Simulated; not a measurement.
# Ta4O: from a guess to a relaxed structure

Where does this trial cell of Ta4O go when cell and atoms are let free?

Computed with an electronic-structure code (DFT PBE, scalar-relativistic, plane waves, PAW, unless a step's input says otherwise).

1 further run of the same task is left out (it didn't finish).

## (1) The structure to begin with

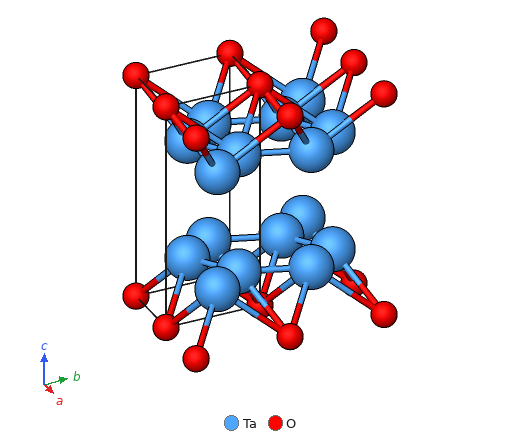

The starting structure, seen slightly off an axis (tantalum blue, oxygen red). 2×2×1 cells are drawn. Atoms on the faces are drawn again on the opposite ones.

Coordinates:

```cif
data_structure
_symmetry_space_group_name_H-M 'P 1'
_symmetry_Int_Tables_number 1
_cell_length_a 3.7197
_cell_length_b 3.7197
_cell_length_c 6.5481
_cell_angle_alpha 90.000
_cell_angle_beta 90.000
_cell_angle_gamma 120.000
_cell_volume 78.46
loop_
_atom_site_label
_atom_site_type_symbol
_atom_site_fract_x
_atom_site_fract_y
_atom_site_fract_z
_atom_site_occupancy
Ta1 Ta 0.33333 0.66667 0.76533 1
Ta2 Ta 0.33333 0.66667 0.23467 1
Ta3 Ta 0.66667 0.33333 0.23467 1
Ta4 Ta 0.66667 0.33333 0.76533 1
O1 O 0.00000 0.00000 0.00000 1
```

A structure generator made this guess: random cell by space group and Wyckoff sites (P6/mmm, No. 191). The dimensions are guesses.

## (2) The guess as it stands, on a coarse mesh

Contents of input.yaml:

```yaml
crystal:
  lattice:
    - [3.71972683, 0.0, 0.0]
    - [-1.85986341, 3.22137793, 0.0]
    - [0.0, 0.0, 6.54812307]
  atoms:
    - { symbol: Ta, position: [0.33333333, 0.66666667, 0.76533344] }
    - { symbol: Ta, position: [0.33333333, 0.66666667, 0.23466656] }
    - { symbol: Ta, position: [0.66666667, 0.33333333, 0.23466656] }
    - { symbol: Ta, position: [0.66666667, 0.33333333, 0.76533344] }
    - { symbol: O, position: [0.0, 0.0, 0.0] }
basis:
  ecutwfc: 420
kpoints:
  mp_grid: { grid: [6, 6, 4] }
hamiltonian:
  xc: pbe
scf:
  occupations: { method: gaussian, width: 0.1 }
  lower_state_search: "off"
output:
  forces: true
  stress: true
  eigenvalues: true
```

On the command line:

```sh
$ dft run input.yaml --threads 1 --pin off --max-ram 2560MiB --backend cpu --events-out ev --progress --plain --runs-dir out
```

Output, cut to the lines that bear on the results:

```text
Warning: RAYON_NUM_THREADS=1 ignored (pool sized by the plan → 1); use --threads N
[...]
Pseudopotentials: kind: paw
Pseudopotential: Ta, paw, valence charge 13, recommended cutoff 420 eV (normal), Ta.paw
Pseudopotential: O, paw, valence charge 6, recommended cutoff 420 eV (normal), O.paw
Functional definition: PBE
[...]
Crystal: 5 atoms, lattice volume = 78.464 Å³
Basis set: ecut = 420 eV, 1569 PW (Γ), exchange–correlation on 50×50×90 points (8 copies of the dense FFT grid, shifted against one another)
Bands: 35, of which v1, the nominal top of the filled ones, is band 29 counted from 1 (28 counted from 0)
Symmetry: 24 space group operations
Space group: P6/mmm (ITA 191), of the structure as read, at distance tolerance 4.3e-5 Å
[...]
SCF converged after 8 iterations
Free energy (F): -40274.784143 eV
[...]
E sigma→0 (E₀):  -40274.769344 eV
Entropy (-TS):   -0.029596 eV (-5.919 meV/atom)
Fermi energy:    17.612267 eV
[...]
--- Forces (eV/Å), atoms counted from 1 ---
  atom   1  Ta     0.00000000     0.00000000    -1.50996040
  atom   2  Ta    -0.00000000     0.00000000     1.50996040
  atom   3  Ta    -0.00000000    -0.00000000     1.50996040
  atom   4  Ta    -0.00000000     0.00000000    -1.50996040
  atom   5  O      0.00000000     0.00000000     0.00000000
[...]
--- Stress (GPa, compression-positive) ---
      112.986322       0.000000      -0.000000
       -0.000000     112.986322      -0.000000
       -0.000000      -0.000000     -11.085866
  P = ⅓ Tr σ = 71.6289 GPa (716.289 kbar)
--- Band table (eV; the first three rows and the last of 21) ---
[...]
```

It took 2.9 s on 1 thread of Arm Neoverse V2, shared host; peak memory 0.34 GiB.

From the probe: pressure 71.6 GPa, largest force 1.51 eV/Å, gap on this mesh none (metal). A cheap, loose relaxation comes first.

## (3) Spin check on a coarse mesh

Contents of input.yaml:

```yaml
crystal:
  lattice:
    - [3.71972683, 0.0, 0.0]
    - [-1.85986341, 3.22137793, 0.0]
    - [0.0, 0.0, 6.54812307]
  atoms:
    - { symbol: Ta, position: [0.33333333, 0.66666667, 0.76533344], spin: 1.0 }
    - { symbol: Ta, position: [0.33333333, 0.66666667, 0.23466656], spin: 1.0 }
    - { symbol: Ta, position: [0.66666667, 0.33333333, 0.23466656], spin: 1.0 }
    - { symbol: Ta, position: [0.66666667, 0.33333333, 0.76533344], spin: 1.0 }
    - { symbol: O, position: [0.0, 0.0, 0.0] }
basis:
  ecutwfc: 420
kpoints:
  mp_grid: { grid: [6, 6, 4] }
hamiltonian:
  xc: pbe
scf:
  occupations: { method: gaussian, width: 0.1 }
  lower_state_search: "off"
output:
  forces: true
  stress: true
  eigenvalues: true
  populations: true
magnetization:
  spin_polarized: true
```

On the command line:

```sh
$ dft run input.yaml --threads 1 --pin off --max-ram 2560MiB --backend cpu --events-out ev --progress --plain --runs-dir out
```

Output, cut to the lines that bear on the results:

```text
[...]
SCF converged after 17 iterations
Magnetization: 0.0000 μB (29.0000 up, 29.0000 down)
Absolute magnetization: 0.0000 μB (∫|ρ↑−ρ↓|, with the PAW one-centre terms)
Spin contamination: 0.0000 ħ² per cell (⟨S²⟩ above its minimum at these occupations)
[...]
       -0.000000     112.986547      -0.000000
       -0.000000      -0.000000     -11.085981
  P = ⅓ Tr σ = 71.6290 GPa (716.290 kbar)
--- Band table (eV; the first three rows and the last of 42) ---
[...]
--- Löwdin populations: 5 sites ---
  site symbol       q [e]    m [muB]
     0     Ta     12.8005     0.0000
     1     Ta     12.8005     0.0000
     2     Ta     12.8005     0.0000
     3     Ta     12.8005     0.0000
     4      O      6.5806    -0.0000
  spilling = 0.003746 (of n_electrons = 58.000000)
```

Wall time 12 s (1 thread of Arm Neoverse V2, shared host); peak memory 0.38 GiB.

Per atom:

```csv
atom,Löwdin electrons
Ta1,12.80
Ta2,12.80
Ta3,12.80
Ta4,12.80
O5,6.58
```

The Löwdin counts miss 0.22 of the 58 electrons, which the atomic orbitals do not span, so they are no charges.

The same cell is solved with trial moments on Ta. The largest site moment that stays is 0.00 μB and the cell's total 0.00 μB. The workflow keeps spin only above 0.25 μB on a site, so the next run goes without spin.

[end of part 1 of 3]
